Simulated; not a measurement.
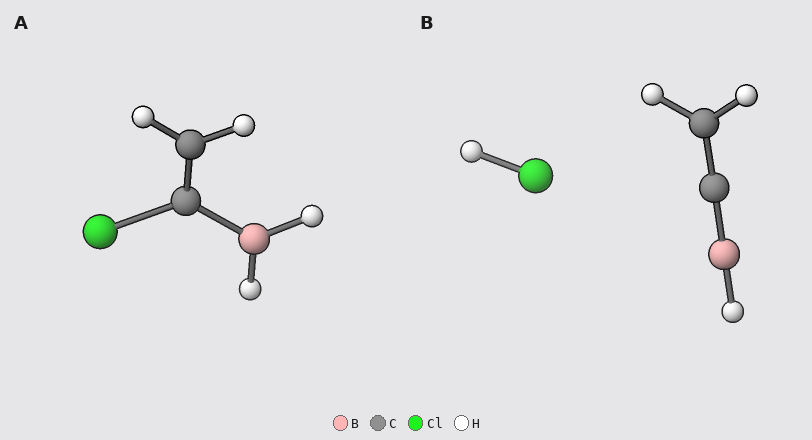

2 stationary structures of one formula. Geometries: PBE0-D4/def2-TZVP. Electronic energies: r2SCAN-D4/def2-TZVPP, without zero-point energy. No frequency run is at hand to confirm each as a minimum. Each is one conformer, not always the lowest.

> Which is lowest in energy, and by how much?

A is lowest (Cs); B lies 41.5 kcal/mol above it (Cs).

Give E(B) − E(A) in kcal/mol at these levels too: PBE-D4/def2-TZVPP; PBE0-D4/def2-TZVPP; PBE0-D4/def2-TZVP; ωB97M-V/def2-TZVPP; RHF-CCSD(T) (frozen core)/def2-TZVPP; B3LYP-D4/def2-TZVPP; r2SCAN-D4/def2-TZVPP.

```
                               level  E(B) − E(A) (kcal/mol)
                   PBE-D4/def2-TZVPP                   +40.3
                  PBE0-D4/def2-TZVPP                   +43.6
                   PBE0-D4/def2-TZVP                   +44.1
                  ωB97M-V/def2-TZVPP                   +41.5
RHF-CCSD(T) (frozen core)/def2-TZVPP                   +40.5
                 B3LYP-D4/def2-TZVPP                   +39.3
                r2SCAN-D4/def2-TZVPP                   +41.5
```

Timing: 14 timed runs behind this (inputs of 8 atoms) took 1.5 to 31 s of wall time each (median 3.3 s), on 2 threads of Intel Xeon 6975P-C. Among them: PBE-D4/def2-TZVPP (2 runs), 1.5 to 2 s each; PBE0-D4/def2-TZVP, 31 s. This isn't a like-for-like benchmark. The hosts were shared, so the times are rough. The program was a development build.
